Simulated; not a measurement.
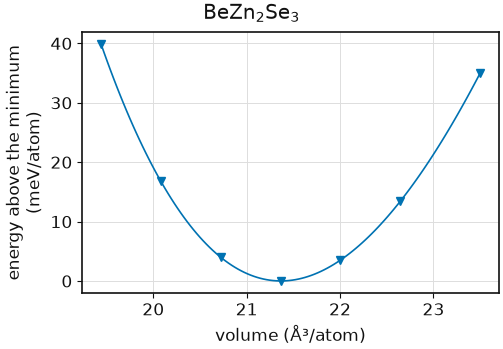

The figure shows the energy above the minimum against volume for BeZn₂Se₃, space group I-4m2 (No. 119) (cell built by us, not taken from a database).

Starting cell:
```cif
data_structure
_symmetry_space_group_name_H-M 'P 1'
_symmetry_Int_Tables_number 1
_cell_length_a 8.8468
_cell_length_b 8.8468
_cell_length_c 8.8468
_cell_angle_alpha 154.498
_cell_angle_beta 154.498
_cell_angle_gamma 36.376
_cell_volume 128.18
loop_
_atom_site_label
_atom_site_type_symbol
_atom_site_fract_x
_atom_site_fract_y
_atom_site_fract_z
_atom_site_occupancy
Be1 Be 0.00000 0.00000 0.00000 1
Zn1 Zn 0.66136 0.66136 0.00000 1
Zn2 Zn 0.33864 0.33864 0.00000 1
Se1 Se 0.42810 0.92810 0.50000 1
Se2 Se 0.07190 0.57190 0.50000 1
Se3 Se 0.75000 0.25000 0.50000 1
```

Computed with an electronic-structure code: third-order Birch-Murnaghan fit to density functional energies at scaled volumes of the given relaxed cell, shape and atoms relaxed at each volume; energies count from the fitted minimum; plane waves with PAW datasets, Γ-centred k mesh. Level: PBE, no spin polarisation.

```csv
setting,value
wave cutoff,420 eV
k mesh,10×10×10
occupations,Gaussian
smearing width,0.02 eV
```

From this curve and the settings, what does the calculation give for the pressure and gap on the k mesh at the same points?

The pressure falls from 7.21 GPa at volume 19.441 Å³/atom to −4.83 GPa at 23.500 Å³/atom, and changes sign near 21.37 Å³/atom. The gap on the k mesh stays open and runs from 2.250 eV at volume 19.441 Å³/atom to 1.428 eV at 23.500 Å³/atom.

```csv
volume (Å³/atom),pressure (GPa),gap on the k mesh (eV)
19.441,7.21,2.250
20.082,4.42,2.103
20.723,2.04,1.963
21.364,0.01,1.830
22.004,-1.72,1.702
22.645,-3.20,1.581
23.500,-4.83,1.428
```

Wall-clock times with 6 atoms in the input, where recorded: PBE fixed-volume relaxation (6 runs), 4.4 to 5.5 min each; PBE cell relaxation, 5.7 min. They ran on one thread of Intel Xeon at 2.5 GHz (Skylake/Cascade Lake). Launch command: `dft run input.yaml --threads 1 --pin off --max-ram 2560MiB --backend cpu --events-out ev --progress --plain --runs-dir out`. The times give a sense of scale, and aren't a controlled comparison. The hosts were shared, so the times are rough. The program was a development build.
